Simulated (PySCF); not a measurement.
**Cr³⁺: atomic calculation**

System: Cr³⁺, configuration 1s2 2s2 2p6 3s2 3p6 3d3, multiplicity 4.
Method: unrestricted r2SCAN, aug-cc-pVDZ, non-relativistic, point nucleus (PySCF).

Input file:
```python
from pyscf import gto, scf, dft, mp, cc
import basis_set_exchange as bse
mol = gto.M(atom="Cr 0 0 0", charge=3, spin=3, symmetry="D2h",
            basis=gto.basis.parse(bse.get_basis("aug-cc-pVDZ", elements=["Cr"], fmt="nwchem")))
mf = dft.UKS(mol, xc="R2SCAN")
mf.irrep_nelec = {'Ag': (3, 3), 'B1g': (1, 0), 'B2g': (1, 0), 'B3g': (1, 0), 'B1u': (2, 2), 'B2u': (2, 2), 'B3u': (2, 2)}
mf.kernel()
```

The script is an equivalent of what the driver set up; the driver started from orbitals of its own, so the log can be shorter than this script's would be, and it computed the properties (radii, ⟨L²⟩, response) afterwards. It held the occupations shell by shell, which the script's counts by irreducible representation don't always enforce.

The program's output (extracts):
```
damping factor = 0
level_shift factor = 0
DIIS = <class 'pyscf.scf.diis.CDIIS'>
diis_start_cycle = 1
diis_space = 10
diis_damp = 0
SCF conv_tol = 1e-09
SCF conv_tol_grad = None
number electrons alpha = 12  beta = 9
XC functionals = R2SCAN
    J. W. Furness, A. D. Kaplan, J. Ning, J. P. Perdew, and J. Sun.,  J. Phys. Chem. Lett. 11, 8208-8215 (2020)
    J. W. Furness, A. D. Kaplan, J. Ning, J. P. Perdew, and J. Sun.,  J. Phys. Chem. Lett. 11, 9248-9248 (2020)
    J. W. Furness, A. D. Kaplan, J. Ning, J. P. Perdew, and J. Sun.,  J. Phys. Chem. Lett. 11, 8208-8215 (2020)
    J. W. Furness, A. D. Kaplan, J. Ning, J. P. Perdew, and J. Sun.,  J. Phys. Chem. Lett. 11, 9248-9248 (2020)
cycle= 1 E= -1042.38550117613  delta_E= -0.00263  |g|= 0.00502  |ddm|= 0.474
cycle= 2 E= -1042.38550731849  delta_E= -6.14e-06  |g|= 0.000948  |ddm|= 0.0168
cycle= 3 E= -1042.38550758677  delta_E= -2.68e-07  |g|= 0.000305  |ddm|= 0.00199
cycle= 4 E= -1042.38550761819  delta_E= -3.14e-08  |g|= 1.18e-06  |ddm|= 0.000488
cycle= 5 E= -1042.38550761819  delta_E= -2.73e-12  |g|= 7.31e-08  |ddm|= 3.13e-06
converged SCF energy = -1042.38550761819  <S^2> = 3.7509028  2S+1 = 4.0004514
```

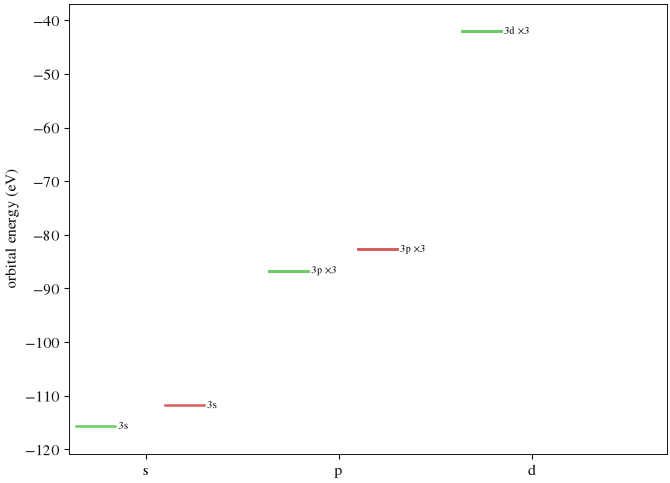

Figure 1. Orbital energies of the mean field, from the top down to −115.7 eV, by angular momentum, α spin at the left of each column and β at the right; ×n counts the orbitals under one label. The highest filled orbital is 3d α at −42.1 eV, the lowest empty one d α at −39.2 eV.

Key numbers:

- outcome: converged
- total energy: −1042.3855 hartree
- kinetic energy: 1040.2380 hartree
- ⟨S²⟩: 3.751
- ⟨L²⟩: 12.01
- SCF iterations: 5
- hardware: 1 CPU thread, shared host
- CPU time: 1.6 s (integrals apart)
